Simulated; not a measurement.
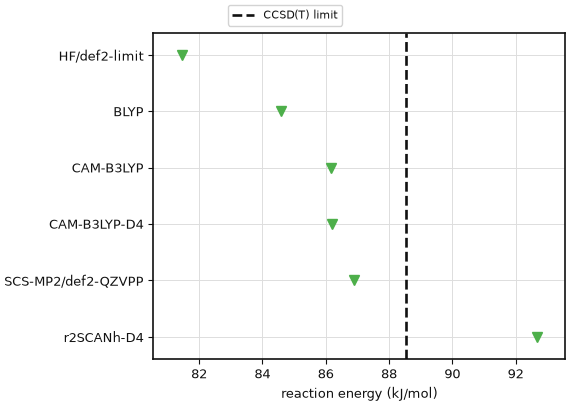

Electronic reaction energy of CH₅BTe (CB[TeH]) + GeNH₄F ([NH2][GeH2][F]) → CH₆FGeN (C[NH][GeH2][F]) + BH₃Te (B[TeH]) (SMILES in brackets) at several levels (functionals in def2-TZVPP unless a basis is named), isolated molecules at PBE0-D4 triple-zeta geometries, minima by their frequencies, no zero-point or thermal terms. The line is frozen-core CCSD(T) at the basis limit (MP2 extrapolated from triple and quadruple zeta, plus CCSD(T) less MP2 in a smaller set). No dispersion term is added to BLYP and CAM-B3LYP. The distance of SCS-MP2/def2-QZVPP to the limit includes basis error. Core potentials past Kr.

What do zero-point energy and temperature add?

Zero-point change −0.5 kJ/mol; at 298.15 K and 1 bar the CCSD(T) limit plus thermal terms gives an enthalpy of reaction of 87.7 and a free energy of 89.3 kJ/mol (harmonic PBE0-D4 modes, ideal gas).

Give the values.

```csv
level,kJ/mol,less CCSD(T) limit
HF/def2-limit,81.5,−7.1
BLYP,84.6,−4.0
CAM-B3LYP,86.2,−2.4
CAM-B3LYP-D4,86.2,−2.3
SCS-MP2/def2-QZVPP,86.9,−1.6
r2SCANh-D4,92.7,4.1
CCSD(T) limit,88.5,0.0
```

Known limits of this run: no scalar relativity up to krypton; outer-core shells are correlated without core-valence functions, which makes the correlated values less sure; spin-orbit coupling is left out, and with Te it can shift these values; one conformer of each flexible molecule.
